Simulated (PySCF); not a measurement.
## Frequency calculation of CH$_{4}$AlN

System: CH$_{4}$AlN.
Method: RKS PBE0-D4/def2-TZVP, density fitting (PySCF 2.14.0).

The geometry comes from this level: PBE0-D4/def2-TZVP.

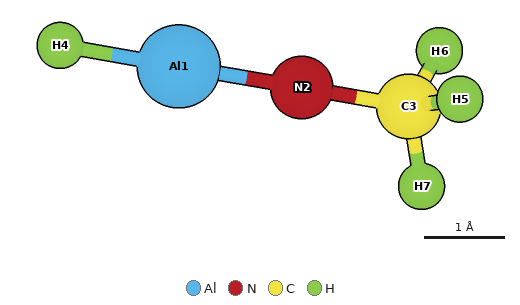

*The structure as given in the input (ball-and-stick view, seen at a tilt; atoms are numbered from 1 in the order of the input). Sticks mark near contacts.*

Bond lengths as drawn: Al–H 1.56 Å, Al–N 1.61 Å, C–H 1.10 Å and C–N 1.41 Å.

## Input
```python
import json, numpy as np
from pyscf import gto, scf, dft, mp, cc
EV, BOHR = 27.211386245988, 0.529177210903
mol = gto.M(atom="""
Al 0.213204 -0.016786 1.614877
N -1.000392 -0.839987 0.938804
C -2.054795 -1.554013 0.340982
H 1.380986 0.774034 2.276580
H -2.732290 -0.897962 -0.223198
H -2.671280 -2.080375 1.083132
H -1.692683 -2.314816 -0.364544
""", basis="def2-tzvp", charge=0, spin=0, max_memory=8670, verbose=0)
def mean_field(mol, dm=None):
    mf = dft.RKS(mol, xc="pbe0").density_fit()
    mf.conv_tol = 1e-9; mf.grids.level = 4
    mf.kernel(dm0=dm)
    if not mf.converged: mf = mf.newton().run(mf.mo_coeff, mf.mo_occ)
    assert mf.converged
    return mf
def d4(mol):
    from pyscf.dispersion.dftd4 import DFTD4Dispersion
    real = gto.M(atom=[(mol.atom_pure_symbol(i), mol.atom_coord(i)) for i in range(7)], unit='B', charge=mol.charge, spin=None, basis='def2-svp', verbose=0)
    r = DFTD4Dispersion(real, xc="pbe0", atm=True).get_dispersion(grad=True); return r["energy"], r["gradient"]
def energy_and_gradient(mol, dm=None):
    mf = mean_field(mol, dm); e, g = d4(mol)
    return mf, (mf.e_tot + e) * EV, (mf.nuc_grad_method().kernel()[:7] + g) * EV / BOHR
out = {}
from pyscf.hessian import thermo
mf = mean_field(mol); n = mol.natm; h = mf.Hessian().kernel(); x0 = mol.atom_coords()
for i in range(n):
    for a in range(3):
        g = []
        for s in (1, -1):
            x = x0.copy(); x[i, a] += s * 0.005; g.append(d4(mol.set_geom_(x, unit='B', inplace=False))[1])
        h[i, :, a, :] += (g[0] - g[1]) / 0.01
for i in range(n): h[i, i] -= h[i].sum(0)  # translational sum rule: the analytic Hessian lacks the grid's response
w = thermo.harmonic_analysis(mol, h, imaginary_freq=False)['freq_wavenumber']; r = w[w > 0] * 1.239842e-4; T = [298.15, 498.15, 698.15, 898.15]
print("Vibrations: " + " ".join(f"{a:.2f}" for a in w) + f" cm⁻¹, zero-point energy {r.sum() / 2:.6f} eV")
A = [r.sum() / 2 + 8.617333e-5 * t * np.log(1 - np.exp(-r / 8.617333e-5 / t)).sum() for t in T]
out.update(energy=(mf.e_tot + d4(mol)[0]) * EV, converged=True, hessian=(h.transpose(0, 2, 1, 3).reshape(3 * n, -1) * EV / BOHR**2).round(5).tolist(), temperatures=T, free_energy=A)
out['s2'] = mf.spin_square()[0]; out['nelec'] = mol.nelec
print(f"Total energy {out['energy']:.6f} eV, <S^2> {out['s2']:.4f}")
json.dump(out, open("out.json", "w"), default=float)
```

Run on 4 threads of Intel Xeon @ 2.50GHz, 180 GiB of memory available, shared host.

Launched with:
```bash
OMP_NUM_THREADS=4 python run.py
```

## The program's output
```
Vibrations: 139.97 140.19 361.92 362.05 766.20 1121.01 1121.11 1439.56 1477.83 1477.87 1482.94 2037.65 2973.17 3019.05 3019.56 cm⁻¹, zero-point energy 1.298119 eV
Total energy -9182.379683 eV, <S^2> 0.0000
```

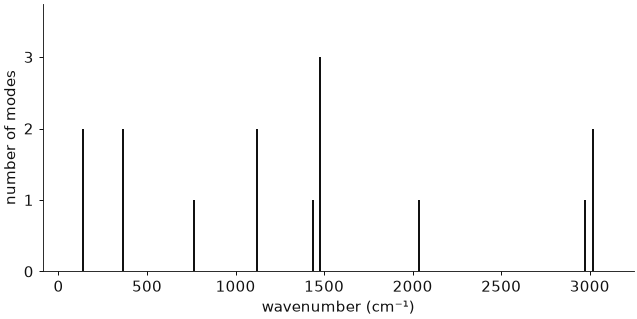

*Harmonic vibrational wavenumbers from the force constants; neighbouring modes closer than 13 cm⁻¹ are counted in one stick.*

15 modes from 140 to 3020 cm⁻¹, none imaginary.

## Results in brief

| quantity | value |
| --- | --- |
| outcome | converged |
| total energy | −9182.3797 eV |
| wall time | 2.8 min (CPU time 8.7 min) |
| peak memory | 1.6 GiB |
